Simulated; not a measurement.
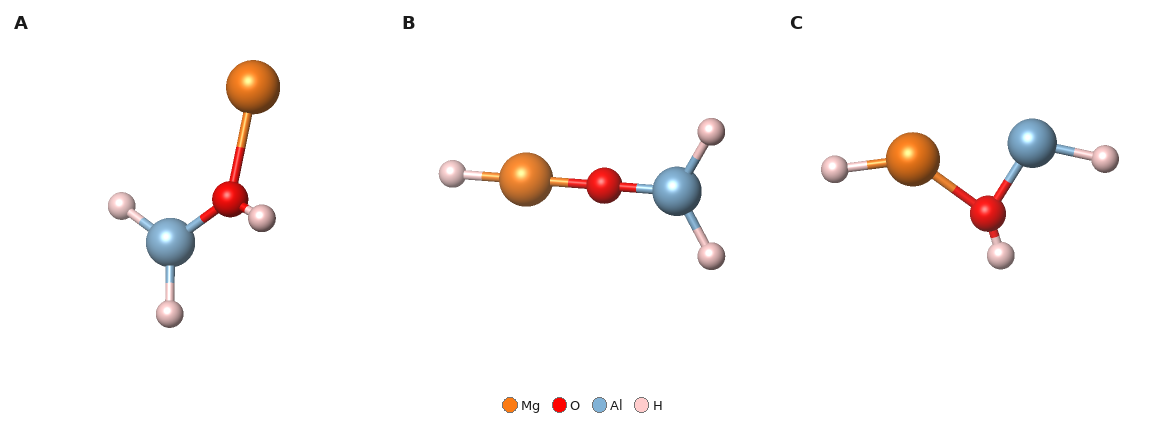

3 stationary structures of one formula. Geometries: PBE0-D4/def2-TZVP. Electronic energies: RHF-CCSD(T) (frozen core)/def2-TZVPP, without zero-point energy. No frequency run is at hand to confirm each as a minimum.

Rank them by energy, lowest first.

Answer. B is lowest; A lies 0.973 eV above it (Cs), C lies 1.142 eV above it (Cs).

Timing: 3 timed runs behind this (CCSD(T)/def2-TZVPP; inputs of 6 atoms) took 17 s of wall time each, on 2 threads of Arm Neoverse V2. The hosts were shared, and the program was a development build.
